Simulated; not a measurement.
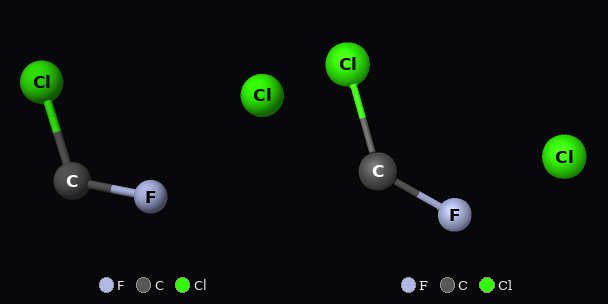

The picture comes from a calculation with the program.

The same structure drawn twice, from different directions.

The species has charge +1 and is a spin singlet.

Description:

It has 4 atoms: 1 carbon, 2 chlorine and 1 fluorine (CCl2F(+)). Judged by distances it falls into 2 fragments: CClF, Cl. This geometry has Cs symmetry. All atoms lie on one plane. Coordination: 1 C bent.

Run time: the run behind this (4 atoms in its input) took 13 s of wall time on 2 threads of Arm Neoverse V1. The host was shared with other jobs. The program was a development build.
